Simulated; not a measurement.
# Electronic density of states of liquid Si₀.₅Ge₀.₅ at 2500 K

Liquid Si₀.₅Ge₀.₅ at 2500 K. The cell, 104 atoms, is a snapshot of molecular dynamics with a classical force field. Computed with PBE (a plane-wave cutoff of 420 eV and the Γ point alone). The curves show what each element contributes.

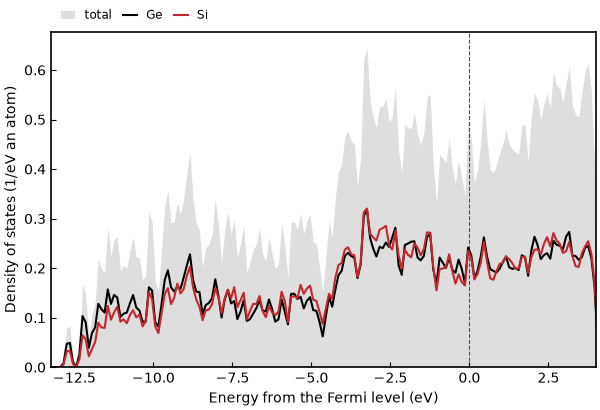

There is no gap: within half an eV of the Fermi level the cell has 0.42 states per eV and atom on average, a mix of Ge p (40 %) and Si p (40 %). A single cell of this size is one sample of the disorder.

Run time: 34 s on 8 threads of Arm Neoverse V2, shared host (SCF and DOS, PBE, SiGe, 104 atoms, k-mesh 1×1×1, cutoff 420 eV).
